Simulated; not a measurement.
A series of calculations on TaH2OCl2F3

Part 1: Relaxation

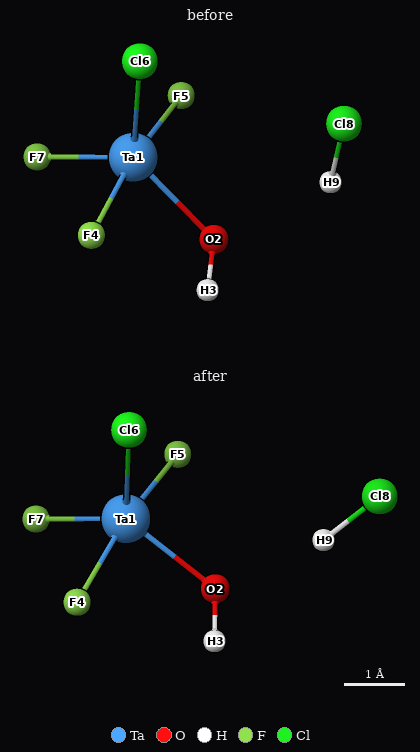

The structure of TaH₂OCl₂F₃ before (top) and after (bottom) a relaxation, at one scale.

A ball-and-stick model, seen at a tilt.

The run was meant to prepare an end point of a later path (reaction) calculation, from a guessed geometry; whether the relaxed structure still is that end point isn't judged here.

Level of theory: RKS PBE0/def2-SVP. Settings: no spin polarisation; force threshold 0.03 eV/Å; at most 50 steps.

Question: Summarise the run.

Answer: Over 11 geometry steps the energy falls by 0.125 eV. The largest force component goes from 1.3 to 0.0094 eV/Å. The atom that moves furthest after the best rigid fit is Cl8 (0.72 Å). Largest moves by element: Cl 0.72 Å, O 0.34 Å, F 0.33 Å, H 0.31 Å, Ta 0.12 Å. Near-neighbour distances that change, for instance: Ta1–O2 1.971 → 1.905 Å, Cl8–H9 1.331 → 1.295 Å, Ta1–F7 1.853 → 1.863 Å, Ta1–Cl6 2.286 → 2.279 Å. Among the angles between lasting bonds that change: O2–Ta1–Cl6 127.2° → 115.8°, O2–Ta1–F7 119.6° → 126.3°, Ta1–O2–H3 116.2° → 121.3°.

Limits of the set-up: the start holds two separate molecules, 2.2 Å apart at their closest, whose relative position is a soft coordinate and is computed without a dispersion correction.

Part 2: Relaxation

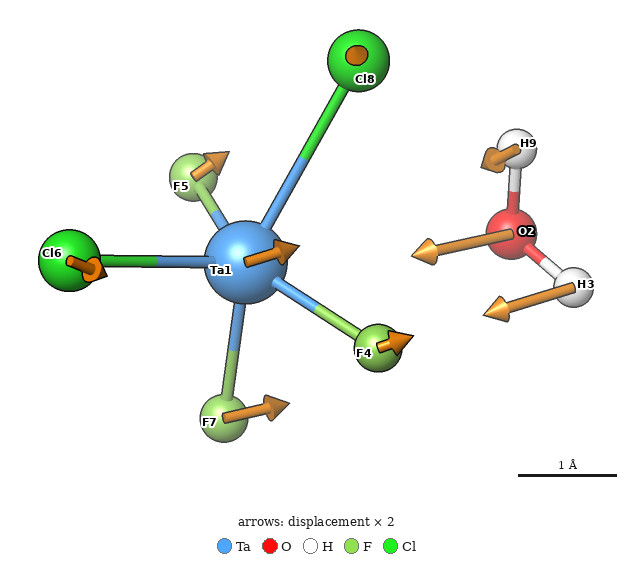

This is a relaxation of TaH2OCl2F3. The starting structure is drawn; orange arrows show the displacements, magnified 2 times. The two geometries are superimposed by the best rigid fit.

Style: ball-and-stick. Shown at a tilt.

The run was meant to prepare an end point of a later path (reaction) calculation, from a guessed geometry; whether the relaxed structure still is that end point isn't judged here.

The calculation used RKS PBE0/def2-SVP. (no spin polarisation; force threshold 0.03 eV/Å; at most 50 steps)

Question: Describe the change and its energy.

Answer: The atom that moves furthest after the best rigid fit is O2 (0.61 Å). Largest moves by element: O 0.61 Å, H 0.52 Å, F 0.37 Å, Ta 0.31 Å, Cl 0.28 Å. Among the contacts that change: Ta1–O2 3.200 → 2.303 Å, Ta1–H3 3.567 → 2.800 Å, Ta1–H9 3.240 → 2.831 Å, Ta1–Cl8 2.434 → 2.358 Å. New bonds form, among them: Ta1–O2 (3.20 → 2.30 Å). Bond angles that change, for instance: F4–Ta1–F5 148.2° → 156.5°, F7–Ta1–Cl8 154.4° → 161.3°, F4–Ta1–Cl6 106.2° → 101.6°. The energy falls by 67.1 kJ/mol in 8 accepted moves (9 points after the start). The largest force component goes from 1.3 to 0.027 eV/Å. The line search rejected the trial step at point 5 of the run, counted from 0. Cost: 36 s on 4 threads of Arm Neoverse V1, with other jobs on the host, peak memory 0.38 GiB.

Limits of the set-up: the start holds two separate molecules, 2.6 Å apart at their closest, whose relative position is a soft coordinate and is computed without a dispersion correction.

Part 3: Path

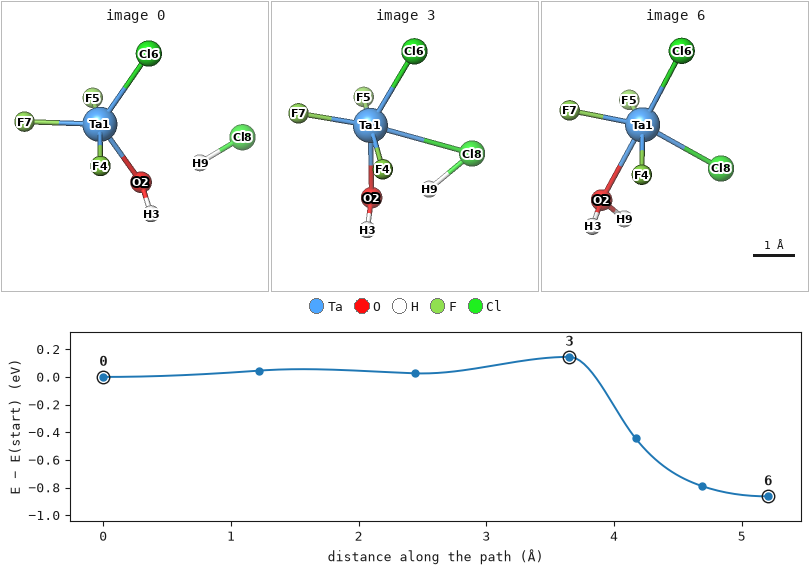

NEB run on TaH2OCl2F3. Images are numbered from 0 (start) to 6 (end). Style: ball-and-stick. Shown from a free direction.

Method: RKS PBE0/def2-SVP. Run with 5 movable images; climbing image; force threshold 0.03 eV/Å; iteration limit 60; starting path through a guess of the saddle point.

### What happens along the path, and what is the barrier?

The energy climbs by 0.14 eV to image 3 and then falls by 1.01 eV, so the end point sits at −0.86 eV. The path has more than one stage, and so few images may leave a stage unresolved. Breaking: Cl8–H9 (1.29 → 1.41 at the top → 2.79 Å). Forming: O2–H9 (1.99 → 1.45 at the top → 0.97 Å), Ta1–Cl8 (4.29 → 2.75 at the top → 2.36 Å). The band converged in 21 iterations. The largest component of the band force went from 5.4 to 0.029 eV/Å. The climbing image converged on the top of the path. Its vibrational analysis gives one imaginary mode (405i cm⁻¹), as a transition state must have.
